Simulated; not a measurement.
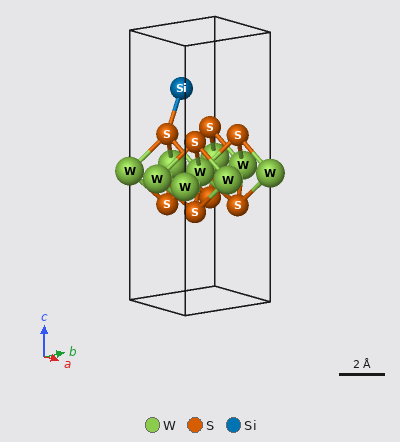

**Figure 1.** The structure as given in the input (ball-and-stick view of the cell of the calculation, with the vacuum cut short, seen slightly off an axis). An atom can appear more than once, as a periodic image. Near neighbours in the periodic cell (some may lie outside the picture): W has 6 S at 2.41 Å; S has 1 Si at 2.21 Å and 3 W at 2.41 Å; S has 3 W at 2.41 Å; Si has 1 S at 2.21 Å.

# Geometry relaxation of W4SiS8 (part 1 of 3)

The run: geometry relaxation of W4SiS8 (slab, 13 atoms in the cell). Method and program: DFT PBE+D3(BJ), scalar-relativistic, plane waves, PAW, PAW set soft_1, spin-polarised.

The input holds or restrains some coordinates. Forces given for the steps count only the free coordinates. Figures and captions count atoms from 1; the log counts them from 0 in places.

### Input
```yaml
crystal:
  lattice:
    - [6.3191888688, -1.0e-10, 0.0]
    - [-3.1595944344, 5.4725780917, 0.0]
    - [0.0, 0.0, 18.6518815656]
  atoms:
    - { symbol: W, position: [0.0, 0.0, 0.2989478977] }
    - { symbol: W, position: [0.0, 0.5, 0.2989478977] }
    - { symbol: W, position: [0.5, 0.0, 0.2989478977] }
    - { symbol: W, position: [0.5, 0.5, 0.2989478977] }
    - { symbol: S, position: [0.1666666667, 0.3333333333, 0.3834402197] }
    - { symbol: S, position: [0.1666666667, 0.8333333333, 0.3834402197] }
    - { symbol: S, position: [0.6666666667, 0.3333333333, 0.3834402197] }
    - { symbol: S, position: [0.6666666667, 0.8333333333, 0.3834402197] }
    - { symbol: S, position: [0.1666666667, 0.3333333333, 0.2144555758] }
    - { symbol: S, position: [0.1666666667, 0.8333333333, 0.2144555758] }
    - { symbol: S, position: [0.6666666667, 0.3333333333, 0.2144555758] }
    - { symbol: S, position: [0.6666666667, 0.8333333333, 0.2144555758] }
    - { symbol: Si, position: [0.1666666667, 0.5, 0.487580575], spin: 2.0 }
basis:
  ecutwfc: 420
kpoints:
  mp_grid: { grid: [6, 6, 1] }
hamiltonian:
  xc: pbe
  pseudopotentials: { kind: paw, paw: { folder: soft_1 } }
  dispersion: d3bj
scf:
  occupations: { method: gaussian, width: 0.05 }
output:
  forces: true
  eigenvalues: true
  populations: true
magnetization:
  spin_polarized: true
relax:
  adjacent_minimum: "off"
  f_tol: 0.025
  max_steps: 16
  constraints:
    - { sites: [0, 1, 2, 3, 4, 5, 6, 7, 8, 9, 10, 11] }
    - { sites: [12], fix: xy }
efield:
  axis: 3
  dipole_correction: true
  ramp_width: 0.04
```

Launched with:
```bash
dft run input.yaml --threads 4 --pin off --max-ram 12288MiB --backend cpu --events-out ev --progress --plain --runs-dir out
```

### What the program printed
```
Engine: dft, aarch64-unknown-linux-gnu
Pseudopotentials: kind: paw
Pseudopotential: W, paw, valence charge 14, recommended cutoff 420 eV (normal), [file]
Pseudopotential: S, paw, valence charge 6, recommended cutoff 420 eV (normal), [file]
Pseudopotential: Si, paw, valence charge 4, recommended cutoff 420 eV (normal), [file]
Functional definition: PBE
  parameter kappa = 0.804
  parameter beta = 0.06672455060314922
  exchange = pbe_x(kappa = kappa, mu = beta*pi^2/3)
  correlation = pbe_c(beta = beta)
Crystal: 13 atoms, lattice volume = 645.024 Å³
Basis set: ecut = 420 eV, 12639 PW (Γ), exchange–correlation on 90×90×250 points (8 copies of the dense FFT grid, shifted against one another)
Bands: 68, of which v1, the nominal top of the filled ones, is band 54 counted from 1 (53 counted from 0)
Symmetry: 1 space group operations
k-points: 20 of 36 (time reversal used)
Non-local potential: W, projectors of the file, l = 0: 3, l = 1: 2, l = 2: 2, l = 3: 1
Non-local potential: S, projectors of the file, l = 0: 2, l = 1: 2, l = 2: 1
Non-local potential: Si, projectors of the file, l = 0: 2, l = 1: 2, l = 2: 1
PAW form: soft (Blöchl's): semilocal exchange-correlation on the pseudo side does not see the compensation charge
PAW one-centre angular grid: W, 590 points (default); XC on 64 Gauss nodes
PAW one-centre angular grid: S, 110 points (default); XC on 64 Gauss nodes
PAW one-centre angular grid: Si, 110 points (default); XC on 64 Gauss nodes
Initial density: superposition of atomic densities (neutral atoms: chi_scale 0, normalization atom)
Starting moments: Σ|m| = 2 μB on 1 of 13 sites
Initial wavefunctions: pseudopotential atomic-orbital guess
Functional: x = pbe(κ = 0.804, μ = 0.2195149727645171), c = pbe(β = 0.06672455060314922)
SCF iter   1: F=—  HF=-49407.874403 eV  |F-HF|=—  |Δ(HF+E_count)|=         —  Δρ=1.38e-2 (↑1.33e-2 ↓1.38e-2)  dr2=5.66e0  dr2_m=5.82e-2  M=1.769 μB ∫|m|=1.790 μB  β_m=1.00  ethr=3.10e-3  p=-0.000 e·Å  D=-6.76e-7 V/Å  ΔV_dip=0.00 eV  dr2_dipole=1.17e-1  V_vac-E_F(+/−)=5.01/5.01 eV  ⟨swp⟩=9.1  Hψ=14746  notcnv=0
Mixer restart at iter 1: flushing history
efield: sawtooth ramp at fractional position 0.8310 (placed from the atoms, in the widest stretch of the axis that holds none; the zero of the levels goes with the place), width 0.0400; the density the first Hamiltonian is built on has a dipole p = -0.000 e·Å; the dipole correction subtracts the counter field D = -6.76e-7 V/Å, which shifts the + side's vacuum level by +0.00 eV against the − side's; the planar-averaged density in the ramp window peaks in size at 3.7e-7 e/Å³
preconditioner: auto → LDOS  [metal: Δε(μ)=0.024 eV  Ē_g=8.642 eV  σ=0.050 eV  W_gap=0.26  n_scr=84 (ndim 8)  ℏωp=12.7 eV  f_vac=0.587  D(μ)=3.21/eV (n_scr^D=4)]
spin=Collinear: LDOS preconditioning applied to the charge; magnetization (m = ρ↑ − ρ↓) channel mixes plain (no charge-response kernel on spin).
SCF iter   2: F=—  HF=-49406.740305 eV  |F-HF|=—  |Δ(HF+E_count)|=    1.13e0  Δρ=7.68e-3 (↑7.65e-3 ↓7.68e-3)  dr2=1.70e0  dr2_m=3.31e-3  M=1.655 μB ∫|m|=1.697 μB  β_m=0.44  ethr=3.10e-3  p=-0.047 e·Å  D=-1.32e-2 V/Å  ΔV_dip=0.25 eV  dr2_dipole=9.95e-2  V_vac-E_F(+/−)=4.79/4.54 eV  ⟨swp⟩=2.0  Hψ=4460  notcnv=0  defer=248
density mixer auto → msr1: a metal under ldos (density of states about μ 0.66 of a free-electron gas's, 84 screened modes)
SCF iter   3: F=—  HF=-49406.401695 eV  |F-HF|=—  |Δ(HF+E_count)|=   3.39e-1  Δρ=2.90e-3 (↑2.72e-3 ↓2.90e-3)  dr2=1.90e-1  dr2_m=6.76e-3  M=1.552 μB ∫|m|=1.658 μB  β_m=0.60  ethr=1.57e-3  p=-0.057 e·Å  D=-1.60e-2 V/Å  ΔV_dip=0.30 eV  dr2_dipole=4.63e-2  V_vac-E_F(+/−)=4.47/4.17 eV  ⟨swp⟩=2.6  Hψ=4398  notcnv=0  defer=248
SCF iter   4: F=—  HF=-49406.412304 eV  |F-HF|=—  |Δ(HF+E_count)|=         —  Δρ=1.19e-3 (↑1.08e-3 ↓1.19e-3)  dr2=1.06e-1  dr2_m=2.09e-3  M=1.582 μB ∫|m|=1.672 μB  β_m=0.60  ethr=1.76e-4  p=0.011 e·Å  D=3.09e-3 V/Å  ΔV_dip=-0.06 eV  dr2_dipole=4.94e-5  V_vac-E_F(+/−)=4.30/4.36 eV  ⟨swp⟩=3.4  Hψ=5044  notcnv=0  defer=264
SCF iter   5: F=—  HF=-49406.409963 eV  |F-HF|=—  |Δ(HF+E_count)|=   2.34e-3  Δρ=7.59e-4 (↑7.59e-4 ↓6.78e-4)  dr2=2.44e-2  dr2_m=1.31e-3  M=1.660 μB ∫|m|=1.739 μB  β_m=0.54  ethr=9.81e-5  p=0.001 e·Å  D=1.59e-4 V/Å  ΔV_dip=-0.00 eV  dr2_dipole=1.93e-3  V_vac-E_F(+/−)=4.20/4.21 eV  ⟨swp⟩=3.0  Hψ=4245  notcnv=0  defer=269
SCF iter   6: F=—  HF=-49406.407154 eV  |F-HF|=—  |Δ(HF+E_count)|=   2.81e-3  Δρ=4.16e-4 (↑4.16e-4 ↓3.53e-4)  dr2=1.05e-3  dr2_m=7.30e-4  M=1.674 μB ∫|m|=1.750 μB  β_m=0.71  ethr=2.26e-5  p=0.009 e·Å  D=2.48e-3 V/Å  ΔV_dip=-0.05 eV  dr2_dipole=2.85e-5  V_vac-E_F(+/−)=4.21/4.25 eV  ⟨swp⟩=2.1  Hψ=3908  notcnv=0  defer=267
SCF iter   7: F=—  HF=-49406.408446 eV  |F-HF|=—  |Δ(HF+E_count)|=   1.29e-3  Δρ=2.53e-4 (↑2.53e-4 ↓2.21e-4)  dr2=1.21e-3  dr2_m=2.37e-4  M=1.710 μB ∫|m|=1.782 μB  β_m=0.76  ethr=9.75e-7  p=0.013 e·Å  D=3.63e-3 V/Å  ΔV_dip=-0.07 eV  dr2_dipole=5.96e-7  V_vac-E_F(+/−)=4.19/4.26 eV  ⟨swp⟩=3.2  Hψ=5496  notcnv=0  defer=267
SCF iter   8: F=—  HF=-49406.408949 eV  |F-HF|=—  |Δ(HF+E_count)|=   5.03e-4  Δρ=1.63e-4 (↑1.63e-4 ↓1.29e-4)  dr2=7.89e-4  dr2_m=7.03e-5  M=1.742 μB ∫|m|=1.812 μB  β_m=0.75  ethr=9.75e-7  p=0.011 e·Å  D=3.18e-3 V/Å  ΔV_dip=-0.06 eV  dr2_dipole=2.91e-6  V_vac-E_F(+/−)=4.19/4.25 eV  ⟨swp⟩=2.4  Hψ=4262  notcnv=0  defer=268
SCF iter   9: F=—  HF=-49406.409120 eV  |F-HF|=—  |Δ(HF+E_count)|=   1.70e-4  Δρ=1.25e-4 (↑1.25e-4 ↓9.78e-5)  dr2=6.31e-4  dr2_m=3.98e-5  M=1.762 μB ∫|m|=1.832 μB  β_m=0.67  ethr=7.31e-7  p=0.012 e·Å  D=3.35e-3 V/Å  ΔV_dip=-0.06 eV  dr2_dipole=9.46e-5  V_vac-E_F(+/−)=4.19/4.25 eV  ⟨swp⟩=2.0  Hψ=3928  notcnv=0  defer=268
SCF iter  10: F=—  HF=-49406.409158 eV  |F-HF|=—  |Δ(HF+E_count)|=   3.80e-5  Δρ=5.54e-5 (↑5.54e-5 ↓4.19e-5)  dr2=1.02e-4  dr2_m=9.02e-6  M=1.774 μB ∫|m|=1.847 μB  β_m=0.64  ethr=5.85e-7  p=0.011 e·Å  D=2.98e-3 V/Å  ΔV_dip=-0.06 eV  dr2_dipole=1.83e-5  V_vac-E_F(+/−)=4.19/4.25 eV  ⟨swp⟩=2.0  Hψ=3931  notcnv=0  defer=268
SCF iter  11: F=—  HF=-49406.409167 eV  |F-HF|=—  |Δ(HF+E_count)|=   9.34e-6  Δρ=1.97e-5 (↑1.97e-5 ↓1.74e-5)  dr2=1.88e-5  dr2_m=9.05e-7  M=1.781 μB ∫|m|=1.854 μB  β_m=0.60  ethr=9.48e-8  p=0.009 e·Å  D=2.57e-3 V/Å  ΔV_dip=-0.05 eV  dr2_dipole=1.88e-6  V_vac-E_F(+/−)=4.20/4.24 eV  ⟨swp⟩=3.0  Hψ=5253  notcnv=0  defer=268
SCF iter  12: F=—  HF=-49406.409167 eV  |F-HF|=—  |Δ(HF+E_count)|=   1.73e-7  Δρ=9.91e-6 (↑9.91e-6 ↓9.01e-6)  dr2=2.79e-6  dr2_m=3.07e-7  M=1.783 μB ∫|m|=1.856 μB  β_m=0.64  ethr=1.74e-8  p=0.009 e·Å  D=2.50e-3 V/Å  ΔV_dip=-0.05 eV  dr2_dipole=6.35e-7  V_vac-E_F(+/−)=4.20/4.25 eV  ⟨swp⟩=2.0  Hψ=4043  notcnv=0  defer=268
SCF iter  13: F=—  HF=-49406.409168 eV  |F-HF|=—  |Δ(HF+E_count)|=   1.29e-6  Δρ=4.89e-6 (↑4.89e-6 ↓4.60e-6)  dr2=8.49e-7  dr2_m=7.33e-8  M=1.782 μB ∫|m|=1.856 μB  β_m=0.64  ethr=2.59e-9  p=0.009 e·Å  D=2.46e-3 V/Å  ΔV_dip=-0.05 eV  dr2_dipole=3.55e-8  V_vac-E_F(+/−)=4.20/4.24 eV  ⟨swp⟩=13.9  Hψ=13038  notcnv=0
SCF iter  14: F=-49406.409169 eV  HF=-49406.409169 eV  |F-HF|=1.28e-7  |Δ(HF+E_count)|=   3.29e-7  Δρ=2.11e-6 (↑2.11e-6 ↓1.93e-6)  dr2=2.08e-7  dr2_m=8.97e-9  M=1.783 μB ∫|m|=1.856 μB  ethr=7.87e-10  p=0.009 e·Å  D=2.42e-3 V/Å  ΔV_dip=-0.05 eV  dr2_dipole=1.63e-8  V_vac-E_F(+/−)=4.20/4.24 eV  ⟨swp⟩=3.2  Hψ=6415  notcnv=0
SCF 1 converged in 14 iterations: F = -49406.409169 eV  dr2 = 2.08e-7
  greatest PAW one-centre occupation: 0.999 electrons in one spin orbital (limit 2), on the W atom at site 2 (counted from 0), in its partial waves of l = 0
relax step   1: F+E_penalty+E_count = -49406.40916853 eV  Δ(F+E_penalty+E_count) = +0.000e0 eV  max|allowed force component| = 4.609e-1 eV/Å  Δτ_max = 0.0000 Å  (14 SCF iters, dr2 threshold 1.56e-5 eV, accepted)
Initial density: handed on by an earlier stage of this run
Starting moments: Σ|m| = 2 μB on 1 of 13 sites; this step starts from the density that it was given
Initial wavefunctions: those handed on with the density
iter 1 solved again at ethr=1.02e-6 eV; its pass at ethr=3.10e-3 eV (dr2=1.10e-3 eV) is discarded
```

The PBE+D3(BJ) relaxation behind this (13 atoms in its input) took 3.1 min (wall time) on 4 threads of Arm Neoverse V2, with a peak memory of 2.1 GiB. The host was shared, so the time is rough. The program was a development build.
